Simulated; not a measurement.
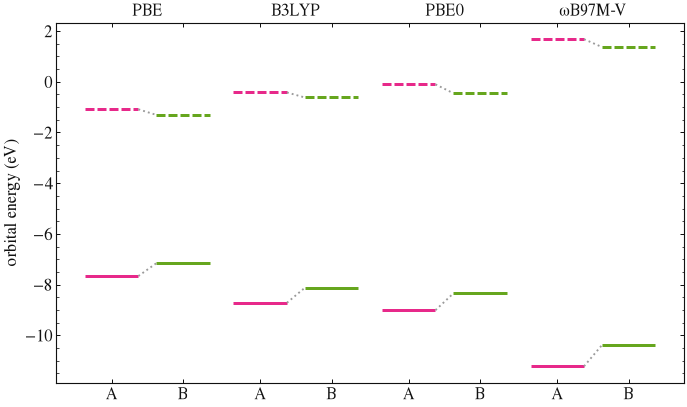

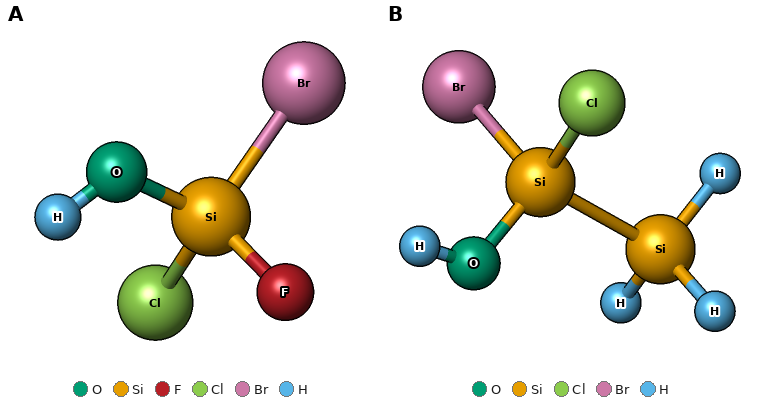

One change: A, SiHOBrClF (SMILES O[Si@@](F)(Cl)Br), becomes B, Si₂H₄OBrCl (SMILES O[Si@]([SiH3])(Cl)Br). F on Si is replaced by SiH₃. HOMO (solid) and LUMO (dashed) computed in def2-TZVPP at PBE0-D4/def2-TZVP geometries, both minima by their frequencies, gas phase. Empty levels above zero depend strongly on the basis.

Question: What does the change do to HOMO and LUMO?

Answer: PBE: the HOMO rises by 0.50 eV, the LUMO falls by 0.22 eV, and the separation goes from 6.58 to 5.86 eV. B3LYP: the HOMO rises by 0.59 eV, the LUMO falls by 0.20 eV, and the separation goes from 8.30 to 7.51 eV. PBE0: the HOMO rises by 0.66 eV, the LUMO falls by 0.35 eV, and the separation goes from 8.91 to 7.90 eV. ωB97M-V: the HOMO rises by 0.83 eV, the LUMO falls by 0.31 eV, and the separation goes from 12.90 to 11.76 eV.

Question: Do the functionals agree on the effect?

Answer: They agree on the direction for both levels; the HOMO shift lies between 0.50 and 0.83 eV and the LUMO shift between −0.35 and −0.20 eV, while the separations themselves differ by up to 6.3 eV between functionals.
